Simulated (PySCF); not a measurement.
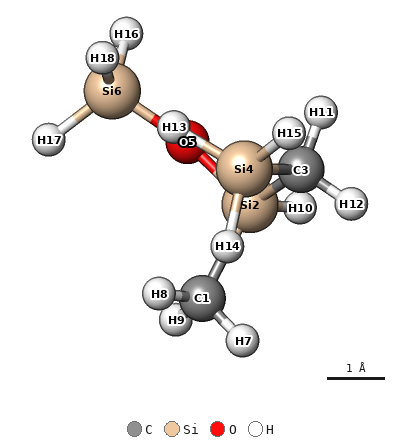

Figure 1. The structure as given in the input (ball-and-stick view, seen at a tilt; atoms are numbered from 1 in the order of the input).

**Run report: C$_{2}$H$_{12}$OSi$_{3}$, spin–spin coupling calculation**

- system: C$_{2}$H$_{12}$OSi$_{3}$
- method: wB97X/STO-3G indirect spin-spin coupling, non-relativistic, gas phase (PySCF 2.14.0)

The geometry comes from this level: GFN2-xTB. Figures and captions count atoms from 1; the log counts them from 0 in places.

The input:
```
{"job": {"kind": "j", "xc": "wB97X", "basis": "STO-3G"}, "charge": 0, "multiplicity": 1}
C     -0.883094    -1.949003     0.005794
Si    -0.482449    -0.505496    -1.156145
C      1.381230    -0.136885    -1.181625
Si     2.219571     0.061302     0.509878
O     -1.274020     0.830156    -0.668853
Si    -1.845531     2.013506     0.270825
H     -0.334059    -2.843286    -0.271640
H     -0.627833    -1.709492     1.034341
H     -1.941223    -2.191003    -0.022268
H     -1.020168    -0.727753    -2.504588
H      1.540001     0.775864    -1.755961
H      1.886571    -0.931132    -1.730307
H      1.541951     1.068024     1.329465
H      2.224546    -1.221255     1.222869
H      3.614358     0.478634     0.311372
H     -2.437370     2.971580    -0.659846
H     -2.837390     1.427577     1.172558
H     -0.733851     2.594978     1.023434
```

The first line tells a small driver script what to run in PySCF; the rest is the geometry in Å.

Launch command:
```bash
OMP_NUM_THREADS=1 python <driver script> task.json out
```

Log:
```
coarse grid: 15576 points
cycle   1  E = -1015.0079100115  dE = -9.087e-02  |g| = 5.908e-01  |ddm| = 4.699e+00
cycle   2  E = -1015.0747963302  dE = -6.689e-02  |g| = 4.775e-01  |ddm| = 1.560e+00
cycle   3  E = -1015.1390116394  dE = -6.422e-02  |g| = 3.430e-02  |ddm| = 6.697e-01
cycle   4  E = -1015.1394238461  dE = -4.122e-04  |g| = 1.383e-02  |ddm| = 6.771e-02
cycle   5  E = -1015.1394943448  dE = -7.050e-05  |g| = 2.042e-03  |ddm| = 2.537e-02
cycle   6  E = -1015.1394958523  dE = -1.508e-06  |g| = 4.510e-04  |ddm| = 3.481e-03
final grid: 133872 points
cycle   7  E = -1015.0997971045  dE = -6.359e-05  |g| = 2.731e-03  |ddm| = 2.095e-02
cycle   8  E = -1015.0997992542  dE = -2.150e-06  |g| = 1.054e-03  |ddm| = 5.232e-03
cycle   9  E = -1015.0997996170  dE = -3.628e-07  |g| = 2.663e-04  |ddm| = 1.731e-03
cycle  10  E = -1015.0997996419  dE = -2.497e-08  |g| = 5.811e-05  |ddm| = 5.057e-04
cycle  11  E = -1015.0997996432  dE = -1.235e-09  |g| = 1.093e-05  |ddm| = 1.059e-04
cycle  12  E = -1015.0997996432  dE = -4.229e-11  |g| = 2.397e-06  |ddm| = 2.053e-05
```

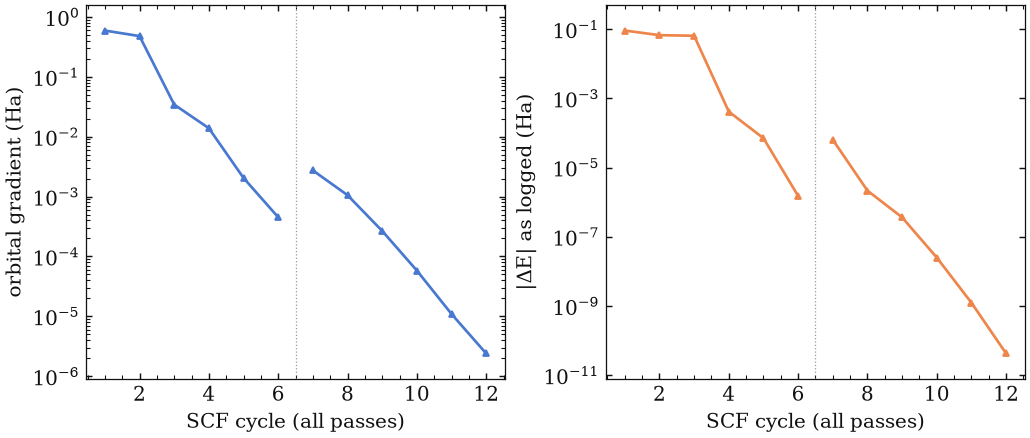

Figure 2. Convergence of the self-consistent field: orbital gradient and size of the energy change against the SCF cycle. The dotted line marks the change from a coarse to the final integration grid. The first 6 cycles use a coarse grid, the final grid takes over at cycle 7, and the field converges after 12 cycles in all.

```
converged SCF energy = -1015.0997996432

Indirect spin-spin couplings (Hz)
  i      j    bonds     total        FC       PSO       DSO        SD
  0 C    1 Si   1    -38.317   -38.597     1.567    -0.105    -1.183
  0 C    2 C    2      3.502     3.507    -0.003    -0.002         -
  0 C    3 Si   3     -0.044    -0.051     0.007    -0.010     0.011
  0 C    4 O    2     -0.368    -0.376     0.010    -0.002         -
  0 C    5 Si   3      0.536     0.469     0.042     0.023     0.001
  0 C    6 H    1     92.683    91.963    -0.068     0.788         -
  0 C    7 H    1     93.447    92.676    -0.058     0.829         -
  0 C    8 H    1     93.565    92.838    -0.057     0.784         -
  0 C    9 H    2      8.645     8.820     0.030    -0.205         -
  0 C   10 H    3      2.203     2.515     0.064    -0.376         -
  0 C   11 H    3     -0.405    -0.405     0.031    -0.031         -
  0 C   13 H    4      0.181    -0.017    -0.011     0.209         -
  0 C   14 H    4     -0.269    -0.054     0.030    -0.245         -
  0 C   15 H    4      0.612     0.842     0.031    -0.261         -
  0 C   16 H    4      0.520     0.453     0.004     0.063         -
  0 C   17 H    4     -0.180    -0.083     0.019    -0.115         -
  1 Si   2 C    1    -37.929   -38.445     1.766    -0.126    -1.124
  1 Si   3 Si   2     -3.532    -3.469     0.039     0.009    -0.111
  1 Si   4 O    1     -1.156     4.268    -5.527     0.096     0.008
  1 Si   5 Si   2      2.506     1.819     0.316    -0.056     0.427
  1 Si   6 H    2      4.097     4.099     0.035     0.032    -0.069
  1 Si   7 H    2      6.107     5.987     0.121     0.015    -0.015
  1 Si   8 H    2      5.895     5.754     0.121     0.035    -0.014
  1 Si   9 H    1   -185.406  -185.486     0.751    -0.477    -0.194
  1 Si  10 H    2      6.614     6.479     0.155    -0.030     0.010
  1 Si  11 H    2      5.020     5.005     0.084    -0.023    -0.046
  1 Si  12 H    3     -0.185    -0.221     0.043    -0.037     0.030
  1 Si  13 H    3     -0.024    -0.044    -0.000    -0.012     0.032
  1 Si  14 H    3     -4.834    -4.981    -0.050     0.215    -0.019
  1 Si  15 H    3     -2.916    -3.198     0.092     0.239    -0.049
  1 Si  16 H    3      1.034     0.758     0.145     0.155    -0.025
  1 Si  17 H    3      1.445     1.172     0.158     0.135    -0.020
  2 C    3 Si   1    -36.697   -36.992     1.755    -0.091    -1.369
  2 C    4 O    2     -1.305    -1.320     0.027    -0.012         -
  2 C    5 Si   3      0.398     0.330     0.044     0.022     0.003
  2 C    6 H    3     -0.315    -0.390     0.023     0.052         -
  2 C    7 H    3     -0.291    -0.339     0.031     0.017         -
  2 C    8 H    3      2.535     2.823     0.061    -0.349         -
  2 C    9 H    2      7.212     7.351     0.008    -0.148         -
  2 C   10 H    1     91.403    90.521    -0.166     1.048         -
  2 C   11 H    1     90.607    89.752    -0.176     1.032         -
  2 C   12 H    2      2.740     2.840     0.043    -0.143         -
  2 C   13 H    2      2.029     2.130     0.038    -0.139         -
  2 C   14 H    2     -0.264    -0.147     0.034    -0.152         -
  2 C   16 H    4      0.618     0.804     0.032    -0.218         -
  2 C   17 H    4      0.580     0.503     0.011     0.067         -
  3 Si   4 O    3     -0.056    -0.058     0.006     0.006    -0.010
  3 Si   8 H    4      0.291     0.128    -0.025     0.170     0.018
  3 Si   9 H    3     -4.375    -4.575    -0.031     0.255    -0.023
  3 Si  10 H    2      6.772     6.477     0.231     0.069    -0.005
  3 Si  11 H    2      6.841     6.528     0.231     0.079     0.002
  3 Si  12 H    1   -162.678  -163.263     0.984    -0.265    -0.134
  3 Si  13 H    1   -160.669  -161.254     0.958    -0.247    -0.126
  3 Si  14 H    1   -161.081  -161.679     0.945    -0.220    -0.127
  4 O    5 Si   1      1.031     6.548    -5.602     0.080     0.005
  4 O    6 H    3     -1.705    -1.885    -0.029     0.209         -
  4 O    7 H    3     -0.127    -0.067    -0.008    -0.051         -
  4 O    8 H    3     -0.047    -0.001    -0.018    -0.028         -
  4 O    9 H    2    -13.548   -13.511    -0.046     0.009         -
  4 O   10 H    3     -0.158    -0.064    -0.001    -0.093         -
  4 O   11 H    3     -1.894    -2.069    -0.022     0.197         -
  4 O   15 H    2    -11.623   -11.541    -0.140     0.057         -
  4 O   16 H    2     -2.934    -2.900    -0.114     0.080         -
  4 O   17 H    2     -1.373    -1.346    -0.108     0.082         -
  5 Si   9 H    3     -2.982    -3.272     0.084     0.260    -0.053
  5 Si  14 H    5      0.154     0.013     0.015     0.122     0.003
  5 Si  15 H    1   -179.715  -179.979     0.755    -0.312    -0.179
  5 Si  16 H    1   -168.944  -169.250     0.797    -0.316    -0.175
  5 Si  17 H    1   -166.339  -166.646     0.811    -0.327    -0.176
  6 H    7 H    2    -14.410   -12.871     0.633    -2.172         -
  6 H    8 H    2    -14.651   -13.006     0.653    -2.299         -
  6 H    9 H    3     -1.506    -1.022     0.055    -0.539         -
  6 H   10 H    4     -1.302    -0.268     0.212    -1.246         -
  6 H   11 H    4      0.669     0.039    -0.115     0.746         -
  6 H   12 H    5     -0.561     0.002     0.079    -0.642         -
  6 H   13 H    5      0.812     0.008    -0.116     0.921         -
  6 H   14 H    5     -0.667     0.027     0.072    -0.766         -
  6 H   15 H    5     -0.793     0.218     0.132    -1.142         -
  6 H   16 H    5     -0.764    -0.166     0.119    -0.717         -
  6 H   17 H    5     -0.786    -0.030     0.116    -0.873         -
  7 H    8 H    2    -14.220   -12.693     0.637    -2.165         -
  7 H    9 H    3      5.064     7.021     0.260    -2.217         -
  7 H   10 H    4     -1.276    -0.246     0.203    -1.233         -
  7 H   11 H    4     -0.382     0.082     0.107    -0.570         -
  7 H   12 H    5      0.726    -0.021    -0.136     0.882         -
  7 H   13 H    5      1.475    -0.039    -0.220     1.733         -
  7 H   14 H    5     -0.961    -0.116     0.055    -0.900         -
  7 H   15 H    5     -1.045    -0.107     0.079    -1.017         -
  7 H   16 H    5      0.543    -0.021    -0.102     0.666         -
  7 H   17 H    5      0.150    -0.008    -0.057     0.215         -
  8 H    9 H    3     -0.687    -0.520    -0.003    -0.164         -
  8 H   10 H    4     -1.171     0.175     0.246    -1.591         -
  8 H   11 H    4     -1.234    -0.269     0.197    -1.162         -
  8 H   12 H    5     -0.536    -0.004     0.107    -0.640         -
  8 H   13 H    5     -0.439    -0.005     0.141    -0.574         -
  8 H   14 H    5     -0.997     0.020     0.152    -1.169         -
  8 H   15 H    5     -0.770    -0.101     0.052    -0.720         -
  8 H   16 H    5      0.450    -0.061    -0.089     0.601         -
  8 H   17 H    5     -0.664     0.009     0.071    -0.744         -
  9 H   10 H    3     -0.833    -0.648     0.005    -0.189         -
  9 H   11 H    3     -0.451    -0.398    -0.016    -0.037         -
  9 H   12 H    4     -1.547    -0.398     0.121    -1.270         -
  9 H   13 H    4     -1.365    -0.376     0.117    -1.106         -
  9 H   14 H    4      1.654     2.635     0.130    -1.111         -
  9 H   15 H    4     -1.180    -0.754    -0.007    -0.419         -
  9 H   16 H    4     -0.955    -0.034     0.058    -0.979         -
  9 H   17 H    4      0.869     2.158     0.097    -1.386         -
 10 H   11 H    2    -14.378   -13.407     0.603    -1.575         -
 10 H   12 H    3     -0.390    -0.064     0.026    -0.353         -
 10 H   13 H    3      6.323     8.275     0.244    -2.196         -
 10 H   14 H    3      1.183     1.225    -0.021    -0.021         -
 10 H   16 H    5     -1.009    -0.093     0.091    -1.007         -
 10 H   17 H    5      0.321    -0.043    -0.069     0.433         -
 11 H   12 H    3      6.577     8.559     0.239    -2.222         -
 11 H   13 H    3      0.551     0.663    -0.012    -0.100         -
 11 H   14 H    3      0.251     0.537     0.017    -0.303         -
 11 H   15 H    5     -0.646     0.202     0.115    -0.963         -
 11 H   16 H    5     -0.940     0.024     0.134    -1.098         -
 11 H   17 H    5     -0.876    -0.169     0.128    -0.835         -
 12 H   13 H    2      2.259     3.999     0.056    -1.796         -
 12 H   14 H    2      2.157     3.920     0.071    -1.833         -
 12 H   15 H    6     -0.521    -0.075     0.032    -0.477         -
 12 H   17 H    6      2.310     0.294    -0.188     2.204         -
 13 H   14 H    2      1.232     2.998     0.072    -1.838         -
 13 H   15 H    6     -0.816    -0.003     0.077    -0.890         -
 13 H   16 H    6     -0.274     0.001     0.024    -0.300         -
 13 H   17 H    6     -0.232    -0.020     0.003    -0.215         -
 14 H   15 H    6     -0.607    -0.001     0.056    -0.662         -
 14 H   16 H    6     -0.637     0.088     0.066    -0.791         -
 15 H   16 H    2     15.805    17.859     0.097    -2.151         -
 15 H   17 H    2     16.266    18.257     0.089    -2.080         -
 16 H   17 H    2     17.238    19.120     0.075    -1.957         -
```

Key numbers:

```csv
quantity,value
outcome,converged
total energy,−1015.099800 hartree
HOMO,−6.07 eV
LUMO,9.66 eV
dipole moment,0.28 D
hardware,"1 CPU thread, shared host"
wall time,11 s
peak memory,0.59 GiB
```

Notes:

Settings chosen away from the usual ones: wB97X/STO-3G.

Hardware used: one thread of Arm Neoverse V2. The machine was shared with other jobs.
